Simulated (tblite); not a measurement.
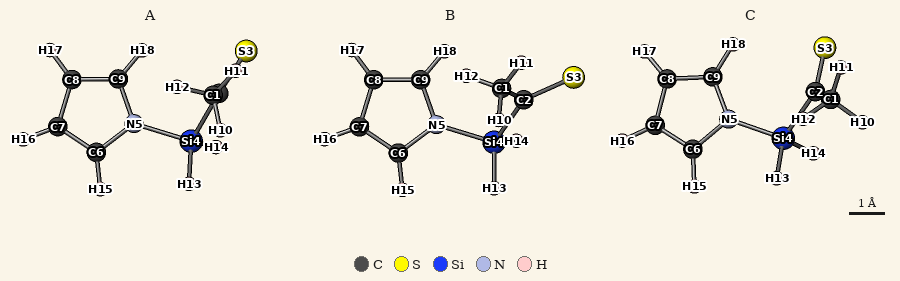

3 geometries from one relaxation of C6H9NSSi, in shuffled order. The picture is a ball-and-stick view, seen at a tilt.

The calculation used GFN2-xTB geometry optimisation, gas phase (tblite). 

Put them in the order of the run, from the start to the converged end.

Answer. C, A, B. They are steps 0, 96, 171, at +118.9 kJ/mol, +3.53 kJ/mol relative to the last. The energy falls by 118.9 kJ/mol in 171 geometry steps. The largest moves after the best rigid fit, 1.89 Å, are those of H10 and H12. By element the largest moves are H 1.89 Å, S 1.65 Å, C 0.94 Å, Si 0.57 Å, N 0.27 Å. Near-neighbour distances that change, for instance: C2–S3 1.450 → 1.628 Å, C2–Si4 1.858 → 1.902 Å, C1–H10 1.134 → 1.091 Å, C7–C8 1.382 → 1.417 Å. Bond angles that change, for instance: C8–C9–H18 123.6° → 130.1°, H13–Si4–H14 107.8° → 114.0°, C2–C1–H10 103.2° → 109.3°. Groups turn about C2–Si4 by about 75°. Cost: 1.6 s on 1 thread of Arm Neoverse V1, with other jobs on the host.
